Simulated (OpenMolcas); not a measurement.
## Multiconfigurational calculation, with input and output: Ag²⁺ complex

Ag²⁺ with 6 ligands (H2O; octahedron, 2.36 Å), with no charges around it. Computed at this level: state-averaged SS-CASPT2, IPEA shift 0.25, imaginary shift 0.2 hartree, closed shells 4s 4p of the metal and the valence shells of the ligands correlated, active space 9 electrons in the shell 4d, basis ANO-RCC-VTZP on the metal and ANO-RCC-VDZP on the ligands, DKH2 scalar Hamiltonian, spin-orbit coupling by RASSI with atomic mean-field integrals (OpenMolcas).

## Input file
```
&GATEWAY
Coord
19

Ag 0.0 0.0 0.0
O 2.360000 0.000000 0.000000
H 2.936978 0.779741 0.000000
H 2.936978 -0.779741 0.000000
O 0.000000 2.360000 0.000000
H 0.000000 2.936978 0.779741
H 0.000000 2.936978 -0.779741
O -2.360000 0.000000 0.000000
H -2.936978 0.779741 0.000000
H -2.936978 -0.779741 0.000000
O 0.000000 -2.360000 0.000000
H 0.000000 -2.936978 0.779741
H 0.000000 -2.936978 -0.779741
O 0.000000 0.000000 2.360000
H 0.779741 0.000000 2.936978
H -0.779741 0.000000 2.936978
O 0.000000 0.000000 -2.360000
H 0.779741 0.000000 -2.936978
H -0.779741 0.000000 -2.936978
Basis=Ag.ANO-RCC-VTZP,H.ANO-RCC-VDZP,O.ANO-RCC-VDZP
Group=XYZ
NoMove
AngMom=0.0 0.0 0.0
AMFI
RICD
&SEWARD
&RASSCF
FileOrb=start.orb
Symmetry=1
Spin=2
nActEl=9 0 0
Inactive=24 24
Ras2=5 0
CIRoot=5 5 1
SDav=5
CIMx=300
Iter=150 100
PrWF=0.3
OrbListing=Nothing
MaxOrb=0
LevShft=1.0
>>> COPY $Project.JobIph JOB001
&RASSI
NrOfJobIphs=1 5
1 2 3 4 5
IphNames
JOB001
EJob
SpinOrbit
DIPRint=1.0
SOCoupling=1000.0
Subsets=2
Property=9
'ANGMOM' 1 'ANGMOM' 2 'ANGMOM' 3 'MLTPL  1' 1 'MLTPL  1' 2 'MLTPL  1' 3
'AMFI' 1 'AMFI' 2 'AMFI' 3
SOProperty=3
'ANGMOM' 1 'ANGMOM' 2 'ANGMOM' 3
>>> COPY JOB001 $Project.JobIph
&CASPT2
Multistate=5 1 2 3 4 5
NoMult
Frozen=11 9
IPEA=0.25
Imaginary=0.2
MaxIter=60
WThr=0.0 0.3 0.05
PrWF=0.5
NoMix
```

The file start.orb holds starting orbitals from an earlier step. A driver script formed the levels outside the program, from RASSI's spin-orbit matrix and the CASPT2 energies (for multi-state variants, the effective Hamiltonian), averaged over the components of each term or state. The log and the time are those of the CASPT2 step.

Hardware: 1 thread of Arm Neoverse V2, 24 GiB of memory available, shared host.

Launched with:
```bash
OMP_NUM_THREADS=1 MOLCAS_MEM=2457 MOLCAS_PROJECT=a pymolcas a.inp > a.log  # once for each step of the input, in one work folder
```

## Output (extracts)
```
--- CASPT2 ---
Orbital specifications:
      -----------------------

      Symmetry species                           1   2
                                                ag  au
      Frozen orbitals                           11   9
      Inactive orbitals                         13  15
      Active orbitals                            5   0
      Secondary orbitals                        79  80
      Deleted orbitals                           0   0
      Number of basis functions                108 104
Type of calculation                        SS-CASPT2
      Fock operator                              state-specific
      IPEA shift                                 0.25
      Real shift                                 0.00
      Imaginary shift                            0.20
      The input orbitals will be transformed to quasi-canonical
Reference energy:       -5768.0020684672
      E2 (Non-variational):      -1.8323124820
      Shift correction:          -0.0051838016
      E2 (Variational):          -1.8374962836
      Total energy:           -5769.8395647508
      Residual norm:              0.0000004903
      Reference weight:           0.69609
      Contributions to the CASPT2 correlation energy
      Active & Virtual Only:         -0.2301022901
      One Inactive Excited:          -0.2613305714
      Two Inactive Excited:          -1.3408796205
Reference energy:       -5768.0020684670
      E2 (Non-variational):      -1.8323086216
      Shift correction:          -0.0051834180
      E2 (Variational):          -1.8374920396
      Total energy:           -5769.8395605066
      Residual norm:              0.0000004959
      Reference weight:           0.69610
      Contributions to the CASPT2 correlation energy
      Active & Virtual Only:         -0.2300982744
      One Inactive Excited:          -0.2613307670
      Two Inactive Excited:          -1.3408795802
::    CASPT2 Root  1     Total energy:  -5769.83956475
::    CASPT2 Root  2     Total energy:  -5769.83956051
::    CASPT2 Root  3     Total energy:  -5769.80154025
::    CASPT2 Root  4     Total energy:  -5769.80150467
::    CASPT2 Root  5     Total energy:  -5769.80156239
```

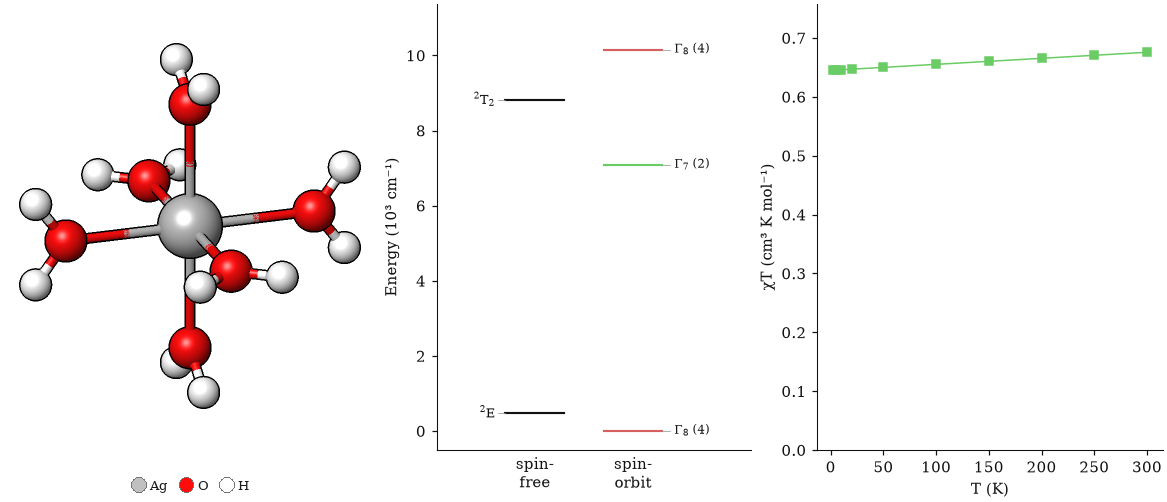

**Figure 1.** Ag²⁺ (4d⁹) with 6 ligands, H₂O, at 2.36 Å (arrangement: octahedron, Th), and its levels and susceptibility. Labels give the representation in O, Td, D4 or D3 as the site allows (double group for half-integer spin) where it could be assigned and, in brackets, the degeneracy; spin-free states, where drawn, share the zero of the spin-orbit levels. Powder susceptibility by Van Vleck's formula. The ground level is Γ₈, 4-fold degenerate, 100 % from states of spin multiplicity 2. The next level lies at 7,080 cm⁻¹ (Γ₇). The lowest spin-free state is ²E, from the free-ion D term; of the same spin there follows at 8,350 cm⁻¹ (²T₂) above it. A ligand-field fit to the spin-free states gives |10Dq| = 8,350 cm⁻¹. χT is 0.645 cm³ K mol⁻¹ at 2 K and 0.676 at 300 K, an effective moment of 2.33 μB.

## Summary

| quantity | value |
| --- | --- |
| outcome | converged |
| energy of the lowest spin-free term | −5769.83956 hartree |
| energy of the lowest spin-orbit level | −5769.84170 hartree |
| CASPT2 correlation energy | −1.8375 hartree |
| largest spread among components of a term | 12.7 cm⁻¹ |
| lowest reference weight | 0.696 |
| wall time | 41 s |
| peak memory | 0.4 GiB |

## Notes

Limits: orbital doublet at a regular site, Jahn-Teller distortion not allowed for; distances are set from ionic radii, not optimised.
